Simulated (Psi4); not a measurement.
**TPSS/aug-cc-pVDZ run of CF4 (tetrafluoromethane)**

What is the vertical singlet–triplet gap of CF4 (tetrafluoromethane) at TPSS/aug-cc-pVDZ? 

Program for the calculation: Psi4 1.11.

5 further runs of the same task are left out: 4 that didn't finish, 1 set aside as unsound or not needed.

## Step 1: Starting point

CF4: 5 atoms, total charge 0, spin state singlet. As SMILES, `FC(F)(F)F`. Geometry: relaxed at PBE0-D4/def2-TZVP.

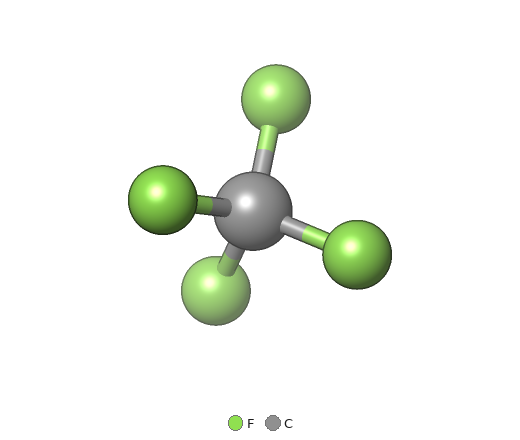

Viewed from a chosen angle; fluorine green, carbon grey.

## Step 2: Energy and forces at TPSS/aug-cc-pVDZ

input.dat

```
memory 1600 MB

molecule {
  0 1
  F     -0.850100     0.025300     0.989500
  C      0.010000    -0.014700    -0.008300
  F      1.157500    -0.501300     0.420100
  F     -0.464000    -0.786000    -0.966200
  F      0.196600     1.203000    -0.476700
  units angstrom
  symmetry c1
  no_reorient
  no_com
}

set basis aug-cc-pVDZ
set puream true
set e_convergence 1e-09
set d_convergence 1e-08
set scf_type pk
set dft_radial_points 99
set dft_spherical_points 590

e_tot, wfn = gradient("tpss", return_wfn=True)
oeprop(wfn, "MAYER_INDICES", "QUADRUPOLE", "DIPOLE", title="TPSS")
print_variables()
```

The run is started by

```
$ psi4 input.dat output.dat -n 1
```

output.dat:

```text
[...]
  Running in c1 symmetry.
[...]
  Nuclear repulsion =  206.220055212762873
[...]
  Multiplicity = 1
[...]
  Nalpha       = 21
  Nbeta        = 21
[...]
    Number of basis functions: 115
[...]
   @RKS iter   1:  -437.48877140393660    1.16228e-02   4.84063e-03 DIIS/ADIIS
[...]
   @RKS iter   9:  -437.57985573479300   -2.38742e-12   5.45099e-10 DIIS
[...]
    Orbital Energies [Eh]
    ---------------------
    Doubly Occupied:
       1A    -24.501224     2A    -24.501219     3A    -24.501208
       4A    -24.501192     5A    -10.334916     6A     -1.312364
       7A     -1.199525     8A     -1.199507     9A     -1.199483
      10A     -0.683829    11A     -0.595180    12A     -0.595173
      13A     -0.595166    14A     -0.455815    15A     -0.455811
      16A     -0.433088    17A     -0.433083    18A     -0.433079
      19A     -0.386226    20A     -0.386217    21A     -0.386212
[...]
  @RKS Final Energy:  -437.57985573479300
   => Energetics <=
    Nuclear Repulsion Energy =            206.2200552127628725
    One-Electron Energy =               -1017.0833961890532464
    Two-Electron Energy =                 420.5989556142814081
    DFT Exchange-Correlation Energy =     -47.3154703727840271
    Empirical Dispersion Energy =           0.0000000000000000
    VV10 Nonlocal Energy =                  0.0000000000000000
    Total Energy =                       -437.5798557347930000
[...]
  -Total Gradient:
     Atom            X                  Y                   Z
    ------   -----------------  -----------------  -----------------
       1        0.018328111342    -0.000853693600    -0.021242709218
       2       -0.000002020358     0.000043421576     0.000030028735
       3       -0.024449456197     0.010373170230    -0.009111620029
       4        0.010088207842     0.016428501447     0.020364980183
       5       -0.003952229589    -0.025933933905     0.009953912387
[...]
 Multipole Moments:
 ------------------------------------------------------------------------------------
     Multipole            Electronic (a.u.)      Nuclear  (a.u.)        Total (a.u.)
 ------------------------------------------------------------------------------------
 L = 1.  Multiply by 2.5417464519 to convert [e a0] to [Debye]
 Dipole X            :         -0.7936880            0.7936850           -0.0000030
 Dipole Y            :          1.1702727           -1.1701184            0.0001543
 Dipole Z            :          0.6605658           -0.6604593            0.0001065
 Magnitude           :                                                    0.0001875
 L = 2.  Multiply by 1.3450342976 to convert [e a0^2] to [Debye ang]
 Quadrupole XX       :        -93.4792060           74.4510393          -19.0281666
 Quadrupole XY       :          0.0207512           -0.0207776           -0.0000264
[...]
```

It took 32 s on 1 thread of Intel Xeon 6975P-C (Granite Rapids), shared host; peak memory 0.68 GiB.

## Step 3: The triplet: the energy at UTPSS/aug-cc-pVDZ

cf4.in

```
memory 1600 MB

molecule {
  0 3
  F     -0.850100     0.025300     0.989500
  C      0.010000    -0.014700    -0.008300
  F      1.157500    -0.501300     0.420100
  F     -0.464000    -0.786000    -0.966200
  F      0.196600     1.203000    -0.476700
  units angstrom
  symmetry c1
  no_reorient
  no_com
}

set {
  basis aug-cc-pVDZ
  reference uks
  puream true
  e_convergence 1e-09
  d_convergence 1e-08
  scf_type pk
  dft_radial_points 99
  dft_spherical_points 590
  maxiter 100
}

e_tot, wfn = energy("tpss", return_wfn=True)
oeprop(wfn, "LOWDIN_CHARGES", "DIPOLE", "QUADRUPOLE")
```

The run is started by

```
$ psi4 -i cf4.in -o cf4.out -n 1
```

cf4.out:

```text
[...]
  Running in c1 symmetry.
[...]
  Nuclear repulsion =  206.220055212762873
[...]
  Multiplicity = 3
[...]
  Nalpha       = 22
  Nbeta        = 20
[...]
    Number of basis functions: 115
[...]
   @UKS iter   1:  -437.12592612869776    3.74468e-01   3.17582e-03 DIIS/ADIIS
[...]
   @UKS iter  22:  -437.17276735825885   -5.34328e-12   9.47713e-09 DIIS
[...]
   @S^2 Observed:                2.001738537E+00
[...]
    Orbital Energies [Eh]
    ---------------------
    Alpha Occupied:
       1A    -24.639463     2A    -24.639455     3A    -24.639437
       4A    -24.639431     5A    -10.432522     6A     -1.433212
       7A     -1.324126     8A     -1.324118     9A     -1.323783
      10A     -0.795206    11A     -0.709666    12A     -0.709662
      13A     -0.705260    14A     -0.590593    15A     -0.566506
      16A     -0.559279    17A     -0.559273    18A     -0.544765
      19A     -0.526215    20A     -0.504889    21A     -0.504886
      22A     -0.056399
    Alpha Virtual:
      23A     -0.014169    24A     -0.014166    25A     -0.012470
[...]
  @UKS Final Energy:  -437.17276735825885
   => Energetics <=
    Nuclear Repulsion Energy =            206.2200552127628725
    One-Electron Energy =               -1012.0885671723895030
    Two-Electron Energy =                 415.6897255318015141
    DFT Exchange-Correlation Energy =     -46.9939809304337075
    Empirical Dispersion Energy =           0.0000000000000000
    VV10 Nonlocal Energy =                  0.0000000000000000
    Total Energy =                       -437.1727673582588523
[...]
 Multipole Moments:
 ------------------------------------------------------------------------------------
     Multipole            Electronic (a.u.)      Nuclear  (a.u.)        Total (a.u.)
 ------------------------------------------------------------------------------------
 L = 1.  Multiply by 2.5417464519 to convert [e a0] to [Debye]
 Dipole X            :         -0.7937424            0.7936850           -0.0000574
 Dipole Y            :          1.1699683           -1.1701184           -0.0001501
 Dipole Z            :          0.6604709           -0.6604593            0.0000116
 Magnitude           :                                                    0.0001612
 L = 2.  Multiply by 1.3450342976 to convert [e a0^2] to [Debye ang]
 Quadrupole XX       :        -99.6032079           74.4510393          -25.1521686
 Quadrupole XY       :         -0.0178455           -0.0207776           -0.0386231
[...]
```

Run time: 73 s. Hardware: 1 thread of Intel Xeon 6975P-C (Granite Rapids), shared host; peak memory 0.69 GiB.

## Step 4: Summary of results

Level: TPSS/aug-cc-pVDZ.

| quantity | value |
| --- | --- |
| singlet: total energy | -437.57986 Eh |
| singlet: dipole moment | 0.00 D |
| singlet: HOMO energy | -10.51 eV |
| singlet: LUMO energy | 0.06 eV |
| singlet: HOMO–LUMO gap | 10.57 eV |
| singlet: largest force on an atom | 1.444 eV/Å |
| triplet: total energy | -437.17277 Eh |
| triplet: dipole moment | 0.00 D |
| triplet: HOMO energy (highest over α and β) | -1.53 eV |
| triplet: ⟨S²⟩ | 2.002 |
| vertical energy of the triplet above the singlet | 11.077 eV |

In words: At this shape the triplet lies 11.08 eV (1069 kJ/mol) above the singlet. The largest force (singlet) is 1.44 eV/Å: the shape isn't a stationary point for this species at this level.
